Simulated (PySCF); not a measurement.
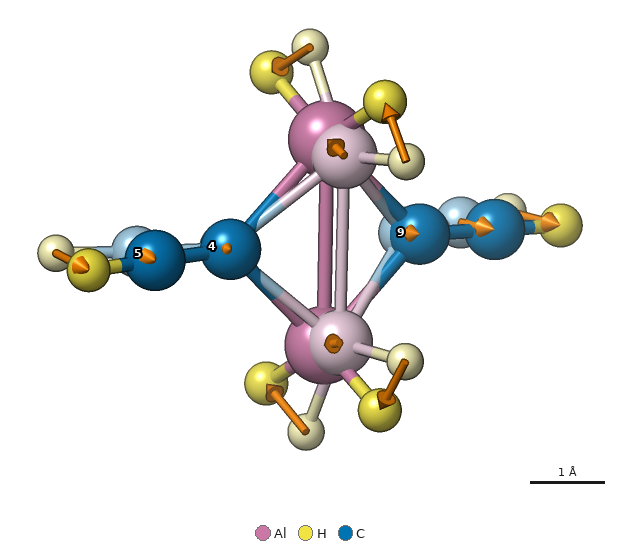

This is a relaxation of C$_{4}$H$_{6}$Al$_{2}$. The starting structure is drawn faded, the final one solid; orange arrows show the displacements, at their true length. The two geometries are superimposed by the best rigid fit.

A ball-and-stick model, seen at a tilt.

The start comes from GFN2-xTB. Its atoms were then displaced at random by about 0.03 Å.

The calculation used PBE0-D3(BJ)/def2-SVP geometry optimisation, gas phase (PySCF 2.14.0, density-fitted response routines). 

Question: Atoms of which element are displaced furthest, and by how much?

Answer: Hydrogen: up to 1.14 Å, against 0.68 Å for carbon.

Question: What happened in the run?

Answer: After 15 geometry steps the energy has fallen by 61.9 kJ/mol. The atom that moves furthest after the best rigid fit is an H atom (1.14 Å). Largest moves by element: H 1.14 Å, C 0.68 Å, Al 0.48 Å. Near-neighbour distances that change, for instance: Al–Al 2.586 → 2.834 Å, Al–H 1.436 → 1.584 Å, Al–H 1.638 → 1.586 Å, Al–H 1.540 → 1.584 Å. Bond angles that change, for instance: Al–Al–H 151.7° → 117.2°, H–Al–Al 144.7° → 117.1°, Al–Al–H 89.5° → 116.1°. Cost: 89 s on 1 thread of Arm Neoverse V2, with other jobs on the host.
